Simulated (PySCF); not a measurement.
## C3H7P: one change and its effect

System: C3H7P, SMILES C=CPC.
Method of run 1: GIAO HF/pcSseg-2 NMR shielding, non-relativistic, gas phase (PySCF 2.14.0).

The geometry comes from this level: PBE0-D3(BJ)/def2-SVP. Text and figures count atoms from 1; the logs count them from 0 in places.

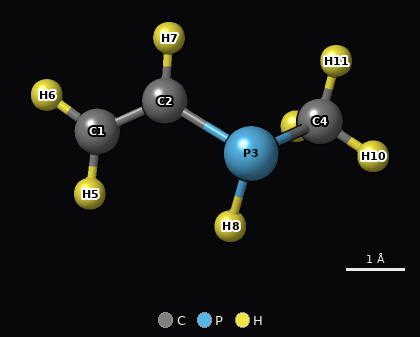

The structure as given in the input (ball-and-stick view, seen at a tilt; atoms are numbered from 1 in the order of the input). Bond lengths as drawn: C–C 1.34 Å, C–H 1.09 to 1.10 Å, C–P 1.82 to 1.86 Å and H–P 1.43 Å.

## Input, run 1
```
{"job": {"kind": "nmr", "xc": "HF", "basis": "pcSseg-2", "pop": false}, "charge": 0, "multiplicity": 1}
C      1.984018    -0.177144    -0.642964
C      1.004066    -0.336934     0.251338
P     -0.268015     0.885058     0.703342
C     -1.803957    -0.016854     0.177782
H      2.054097     0.720159    -1.266825
H      2.760051    -0.936586    -0.781516
H      0.986069    -1.253069     0.857620
H     -0.121917     1.722398    -0.445374
H     -1.736555    -0.429247    -0.839033
H     -2.659240     0.672749     0.237038
H     -1.992230    -0.838106     0.885658
```

The first line tells a small driver script what to run in PySCF; the rest is the geometry in Å.

Launched with:
```bash
OMP_NUM_THREADS=1 python <driver script> task.json out
```

Hardware: 1 CPU thread, shared host.

## Output (run 1)
```
final grid: 83160 points
cycle   1  E = -458.3934925853  dE =  3.718e-01  |g| = 3.280e-01  |ddm| = 2.187e+00
cycle   2  E = -458.4359894817  dE = -4.250e-02  |g| = 1.026e-01  |ddm| = 3.267e-01
cycle   3  E = -458.4402868036  dE = -4.297e-03  |g| = 4.113e-02  |ddm| = 1.937e-01
cycle   4  E = -458.4409134195  dE = -6.266e-04  |g| = 9.486e-03  |ddm| = 5.142e-02
cycle   5  E = -458.4409572439  dE = -4.382e-05  |g| = 3.167e-03  |ddm| = 2.168e-02
cycle   6  E = -458.4409639531  dE = -6.709e-06  |g| = 1.179e-03  |ddm| = 9.507e-03
cycle   7  E = -458.4409647684  dE = -8.153e-07  |g| = 2.763e-04  |ddm| = 2.831e-03
cycle   8  E = -458.4409648300  dE = -6.165e-08  |g| = 7.754e-05  |ddm| = 7.147e-04
cycle   9  E = -458.4409648343  dE = -4.293e-09  |g| = 2.882e-05  |ddm| = 2.066e-04
cycle  10  E = -458.4409648350  dE = -7.001e-10  |g| = 1.040e-05  |ddm| = 9.778e-05
converged SCF energy = -458.4409648350

GIAO shielding tensors (ppm)
atom      isotropic    diamagn.    paramagn.     s11        s22        s33       span
  0 C       59.415     250.713    -191.298    -74.676     88.723    164.200    238.876
  1 C       41.882     255.939    -214.057    -97.213     52.329    170.530    267.743
  2 P      409.101     963.215    -554.113    350.704    400.200    476.399    125.695
  3 C      181.932     243.518     -61.586    170.851    184.673    190.272     19.422
  4 H       25.800      31.983      -6.183     22.507     24.652     30.241      7.734
  5 H       25.945      29.843      -3.897     22.390     24.660     30.787      8.397
  6 H       25.436      32.184      -6.748     23.110     24.914     28.284      5.174
  7 H       27.817      32.132      -4.315     24.209     27.456     31.787      7.579
  8 H       30.337      31.345      -1.008     25.721     28.622     36.668     10.946
  9 H       30.724      29.773       0.950     26.508     27.566     38.098     11.590
 10 H       30.694      30.916      -0.222     26.751     28.244     37.088     10.337
```

For run 2 the input was changed thus:
```diff
-"xc": "HF"
+"xc": "B97-D"
```

What does this change do to the results?

The total energies belong to different methods, so their difference says nothing on which is more stable or more accurate. The HOMO goes from −8.99 to −5.52 eV. The LUMO goes from 2.68 to −1.22 eV. The dipole moment goes from 1.25 to 1.17 D. Of all shieldings, the largest change is that of P3, by −58.3 ppm. The method changes from HF to B97-D. Exact exchange removes part of the self-interaction error of semilocal functionals, which pushes filled and empty levels apart. The SCF takes 15 iterations against 10.

## Output (run 2)
```
coarse grid: 9224 points
cycle   1  E = -459.7580335220  dE =  7.424e-02  |g| = 4.960e-01  |ddm| = 2.216e+00
cycle   2  E = -459.6667344009  dE =  9.130e-02  |g| = 7.503e-01  |ddm| = 8.988e-01
cycle   3  E = -459.8238116034  dE = -1.571e-01  |g| = 7.986e-02  |ddm| = 6.329e-01
cycle   4  E = -459.8250517265  dE = -1.240e-03  |g| = 4.932e-02  |ddm| = 1.356e-01
cycle   5  E = -459.8255616465  dE = -5.099e-04  |g| = 2.164e-02  |ddm| = 4.327e-02
cycle   6  E = -459.8257003456  dE = -1.387e-04  |g| = 3.328e-03  |ddm| = 2.346e-02
cycle   7  E = -459.8257025997  dE = -2.254e-06  |g| = 1.458e-03  |ddm| = 3.940e-03
final grid: 83160 points
cycle   8  E = -459.8284574172  dE = -1.070e-04  |g| = 7.013e-03  |ddm| = 5.186e-02
cycle   9  E = -459.8284438874  dE =  1.353e-05  |g| = 8.826e-03  |ddm| = 1.226e-02
cycle  10  E = -459.8284637684  dE = -1.988e-05  |g| = 2.027e-03  |ddm| = 9.888e-03
cycle  11  E = -459.8284648897  dE = -1.121e-06  |g| = 6.596e-04  |ddm| = 2.517e-03
cycle  12  E = -459.8284650059  dE = -1.162e-07  |g| = 1.768e-04  |ddm| = 5.578e-04
cycle  13  E = -459.8284650123  dE = -6.434e-09  |g| = 8.972e-05  |ddm| = 1.969e-04
cycle  14  E = -459.8284650143  dE = -2.018e-09  |g| = 1.993e-05  |ddm| = 6.547e-05
cycle  15  E = -459.8284650144  dE = -1.191e-10  |g| = 1.892e-06  |ddm| = 2.964e-05
converged SCF energy = -459.8284650144

GIAO shielding tensors (ppm)
atom      isotropic    diamagn.    paramagn.     s11        s22        s33       span
  0 C       54.236     251.755    -197.519    -53.457     69.241    146.923    200.379
  1 C       32.074     257.279    -225.204    -84.837     31.752    149.308    234.144
  2 P      350.788     966.671    -615.883    290.677    327.738    433.949    143.272
  3 C      168.174     245.951     -77.777    156.005    169.072    179.444     23.439
  4 H       25.614      31.570      -5.955     22.641     25.048     29.153      6.512
  5 H       25.739      29.698      -3.958     22.527     24.888     29.803      7.276
  6 H       25.022      32.033      -7.011     22.521     24.940     27.603      5.082
  7 H       27.276      31.820      -4.544     24.105     27.178     30.544      6.438
  8 H       29.863      31.140      -1.277     25.597     28.296     35.695     10.098
  9 H       30.311      29.435       0.876     26.465     27.622     36.847     10.382
 10 H       30.346      30.657      -0.311     26.848     28.293     35.897      9.049
```

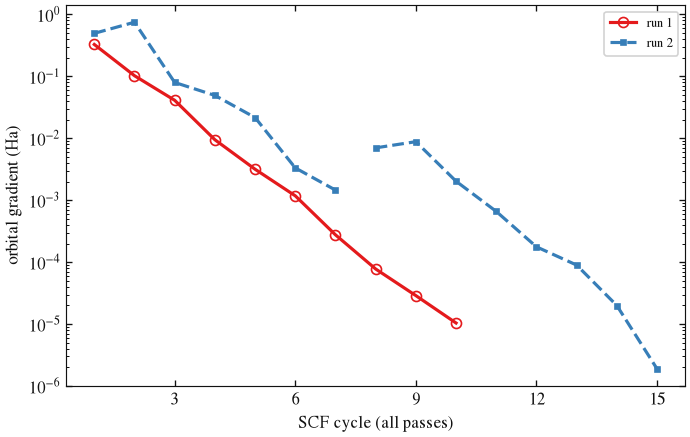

Convergence of the two runs: orbital gradient against the SCF cycle. A break in a curve parts two SCF passes (coarse and final grid). Run 1 takes 10 cycles in all, and run 2 takes 15.

## The two runs side by side

| quantity | run 1 | run 2 |
| --- | --- | --- |
| outcome | converged | converged |
| total energy (hartree) | −458.440965 | −459.828465 |
| HOMO (eV) | −8.99 | −5.52 |
| LUMO (eV) | 2.68 | −1.22 |
| dipole moment (D) | 1.25 | 1.17 |
| shielding of C1 (ppm) | 59.4 | 54.2 |
| shielding of C2 (ppm) | 41.9 | 32.1 |
| shielding of P3 (ppm) | 409.1 | 350.8 |
| shielding of C4 (ppm) | 181.9 | 168.2 |
| shielding of H7 (ppm) | 25.4 | 25.0 |
| shielding of H8 (ppm) | 27.8 | 27.3 |
| shielding of H9 (ppm) | 30.3 | 29.9 |
| SCF iterations | 10 | 15 |
| basis functions | 249 | 249 |
| wall time (shared host) | 7.8 s | 21 s |

Hardware used for the timed runs behind this: one thread of Intel Xeon 6975P-C. The machines were shared with other jobs.
